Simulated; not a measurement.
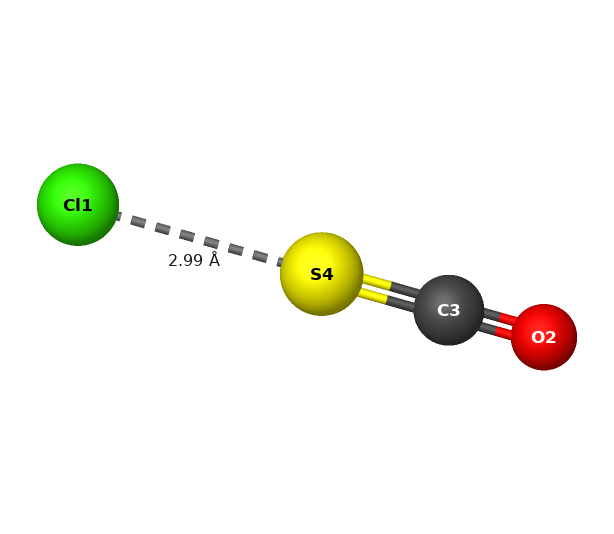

Two molecules or ions; the broken line marks their closest contact (measured against van der Waals radii). State: charge −1, singlet. The geometry was computed by an optimisation with PBE0-D4/def2-TZVPD. Program: an electronic-structure code.

Question: Which two species are they?

Answer: Cl and COS (`O=C=S.[Cl-]`).

Give the counterpoise-corrected interaction energy (kcal/mol, monomers kept as in the pair) with CCSD(T)/CBS (MP2 limit from def2-TZVPPD and def2-QZVPPD plus CCSD(T) − MP2); RHF-CCSD(T) (frozen core)/def2-SVP; ωB97M-V/def2-TZVPPD; ωB97X-V/def2-TZVPPD.

```csv
level,interaction energy (kcal/mol)
CCSD(T)/CBS (MP2 limit from def2-TZVPPD and def2-QZVPPD plus CCSD(T) − MP2),−9.6
RHF-CCSD(T) (frozen core)/def2-SVP,−6.0
ωB97M-V/def2-TZVPPD,−9.4
ωB97X-V/def2-TZVPPD,−8.9
```

Timing: 9 of the runs behind this took 0.3 to 7 s of wall time each (median 4 s), on 2 threads of Arm Neoverse V2. The hosts were shared, so the times are rough. The program was a development build.
